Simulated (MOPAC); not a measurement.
# RM1 run of C2H3Cl2O (SMILES [O]CC(Cl)Cl)

What is the electrostatic solvation energy at fixed shape (COSMO, acetone) of C2H3Cl2O at RM1? 

The calculation is run with MOPAC 23.2.5.

3 further runs of the same task are left out: 1 that didn't finish, 2 set aside as unsound or not needed.

### Step 1. The system as given

The species is C2H3Cl2O (8 atoms), meant as a doublet with charge 0. SMILES: `[O]CC(Cl)Cl`. Geometry: relaxed at GFN2-xTB. This is one conformer, not always the lowest.

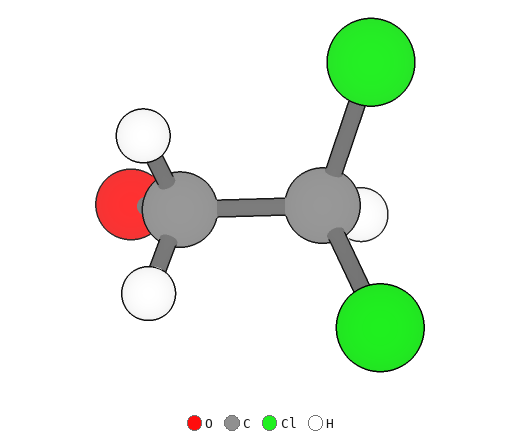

Viewed from a chosen angle; oxygen red, carbon grey, chlorine green, hydrogen white.

### Step 2. Energy and gradient at RM1

The input, job.mop:

```
1SCF GRADIENTS UHF RM1 THREADS=1 AUX(PRECISION=6)
RM1 gradient

O     -0.953740     1.267870     0.978970
C      0.064080     0.571950     0.584790
C     -0.226010    -0.488150    -0.507970
Cl     0.441590    -2.065320    -0.032280
Cl     0.504520     0.030810    -2.042290
H      0.566180     0.057700     1.446700
H      0.904810     1.226050     0.233030
H     -1.301440    -0.600890    -0.660940
```

Command:

```sh
mopac job.mop
```

job.out:

```text
MOPAC v23.2.5
RM1 CALCULATION RESULTS
[...]
           Empirical Formula: C2 H3 O Cl2  =     8 atoms
      MOLECULAR POINT GROUP   :   C1
[...]
     SCF FIELD WAS ACHIEVED
[...]
          FINAL HEAT OF FORMATION =        -21.89025 KCAL/MOL =     -91.58879 KJ/MOL
          COSMO AREA              =        122.14 SQUARE ANGSTROMS
          COSMO VOLUME            =        111.00 CUBIC ANGSTROMS
          GRADIENT NORM           =         82.35142          =       29.11563 PER ATOM
          IONIZATION POTENTIAL    =         11.182066 EV
          ALPHA SOMO LUMO (EV)    =        -11.378 -0.309
          BETA  SOMO LUMO (EV)    =        -11.182 -1.200
          NO. OF ALPHA ELECTRONS  =         16
          NO. OF BETA  ELECTRONS  =         15
          MOLECULAR WEIGHT        =        113.9511         POINT GROUP:  C1
[...]
                             CARTESIAN COORDINATES
   1    O       -0.953740000     1.267870000     0.978970000
   2    C        0.064080000     0.571950000     0.584790000
   3    C       -0.226010000    -0.488150000    -0.507970000
   4   Cl        0.441590000    -2.065320000    -0.032280000
   5   Cl        0.504520000     0.030810000    -2.042290000
   6    H        0.566180000     0.057700000     1.446700000
   7    H        0.904810000     1.226050000     0.233030000
   8    H       -1.301440000    -0.600890000    -0.660940000
           Empirical Formula: C2 H3 O Cl2  =     8 atoms
      MOLECULAR POINT GROUP   :   C1
[...]
              NET ATOMIC CHARGES AND DIPOLE CONTRIBUTIONS
  ATOM NO.   TYPE          CHARGE      No. of ELECS.   s-Pop       p-Pop
    1          O          -0.160913        6.1609     1.92416     4.23676
    2          C          -0.042355        4.0424     1.17663     2.86573
    3          C           0.088320        3.9117     1.21253     2.69915
    4         Cl          -0.164376        7.1644     1.99394     5.17043
    5         Cl          -0.163346        7.1633     1.99393     5.16941
    6          H           0.151198        0.8488     0.84880
    7          H           0.152236        0.8478     0.84776
    8          H           0.139236        0.8608     0.86076
 DIPOLE           X         Y         Z       TOTAL
 POINT-CHG.     0.086     0.840     1.316     1.563
 HYBRID         0.405    -0.386    -0.319     0.644
 SUM            0.491     0.453     0.996     1.200
[...]
                    (S**2)  =    0.759233
[...]
 * JOB ENDED NORMALLY *
[...]
```

Run time: 0.04 s. Hardware: 1 thread of Arm Neoverse N1, shared host.

### Step 3. Energy and forces at RM1 (COSMO acetone)

The input, mol.mop:

```
RM1 GRADIENTS DOUBLET EPS=20.5 1SCF AUX(PRECISION=9) THREADS=1
C2H3Cl2O charge 0

O     -0.953740     1.267870     0.978970
C      0.064080     0.571950     0.584790
C     -0.226010    -0.488150    -0.507970
Cl     0.441590    -2.065320    -0.032280
Cl     0.504520     0.030810    -2.042290
H      0.566180     0.057700     1.446700
H      0.904810     1.226050     0.233030
H     -1.301440    -0.600890    -0.660940
```

Command:

```sh
mopac mol.mop
```

mol.out:

```text
MOPAC v23.2.5
RM1 CALCULATION RESULTS
[...]
           Empirical Formula: C2 H3 O Cl2  =     8 atoms
      MOLECULAR POINT GROUP   :   C1
[...]
     SCF FIELD WAS ACHIEVED
[...]
          FINAL HEAT OF FORMATION =        -26.70303 KCAL/MOL =    -111.72547 KJ/MOL
          VAN DER WAALS AREA      =        122.14 SQUARE ANGSTROMS
          DIELECTRIC ENERGY       =         -0.23601 EV
          COSMO AREA              =        122.14 SQUARE ANGSTROMS
          COSMO VOLUME            =        111.00 CUBIC ANGSTROMS
          GRADIENT NORM           =         78.81062          =       27.86376 PER ATOM
          IONIZATION POTENTIAL    =         11.062825 EV
          ALPHA SOMO LUMO (EV)    =        -11.299 -0.268
          BETA  SOMO LUMO (EV)    =        -11.063 -1.019
          NO. OF ALPHA ELECTRONS  =         16
          NO. OF BETA  ELECTRONS  =         15
          MOLECULAR WEIGHT        =        113.9511         POINT GROUP:  C1
[...]
                             CARTESIAN COORDINATES
   1    O       -0.953740000     1.267870000     0.978970000
   2    C        0.064080000     0.571950000     0.584790000
   3    C       -0.226010000    -0.488150000    -0.507970000
   4   Cl        0.441590000    -2.065320000    -0.032280000
   5   Cl        0.504520000     0.030810000    -2.042290000
   6    H        0.566180000     0.057700000     1.446700000
   7    H        0.904810000     1.226050000     0.233030000
   8    H       -1.301440000    -0.600890000    -0.660940000
           Empirical Formula: C2 H3 O Cl2  =     8 atoms
      MOLECULAR POINT GROUP   :   C1
[...]
              NET ATOMIC CHARGES AND DIPOLE CONTRIBUTIONS
  ATOM NO.   TYPE          CHARGE      No. of ELECS.   s-Pop       p-Pop
    1          O          -0.199657        6.1997     1.92191     4.27774
    2          C          -0.049832        4.0498     1.17905     2.87078
    3          C           0.092987        3.9070     1.21726     2.68976
    4         Cl          -0.184232        7.1842     1.99382     5.19041
    5         Cl          -0.188226        7.1882     1.99381     5.19441
    6          H           0.183753        0.8162     0.81625
    7          H           0.182285        0.8177     0.81771
    8          H           0.162922        0.8371     0.83708
 DIPOLE           X         Y         Z       TOTAL
 POINT-CHG.     0.225     0.883     1.533     1.783
 HYBRID         0.406    -0.411    -0.351     0.676
 SUM            0.631     0.472     1.182     1.420
[...]
                    (S**2)  =    0.758583
[...]
 * JOB ENDED NORMALLY *
[...]
```

Run time: 0.04 s. Hardware: 1 thread of Arm Neoverse N1, shared host.

### Step 4. Outcome

Level: RM1.

```
                                                 quantity           value
                                 gas phase: dipole moment          1.20 D
                    gas phase: HOMO energy (over α and β)       -11.18 eV
                    gas phase: LUMO energy (over α and β)        -1.20 eV
     gas phase: heat of formation at this unrelaxed shape  -21.9 kcal/mol
                                          gas phase: ⟨S²⟩           0.759
                      gas phase: largest force on an atom      2.712 eV/Å
                            COSMO, acetone: dipole moment          1.42 D
               COSMO, acetone: HOMO energy (over α and β)       -11.06 eV
               COSMO, acetone: LUMO energy (over α and β)        -1.02 eV
COSMO, acetone: heat of formation at this unrelaxed shape  -26.7 kcal/mol
                                     COSMO, acetone: ⟨S²⟩           0.759
                 COSMO, acetone: largest force on an atom      2.452 eV/Å
         energy change from gas to solvent at fixed shape       -0.209 eV
```

What this shows: The solvent model (COSMO, acetone) lowers the energy by 0.21 eV (−20.1 kJ/mol) at the same shape. It holds the electrostatic part alone, without cavity or dispersion terms. The largest force (COSMO, acetone) is 2.45 eV/Å: the shape isn't a stationary point for this species at this level. The largest force (gas phase) is 2.71 eV/Å: the shape isn't a stationary point for this species at this level.
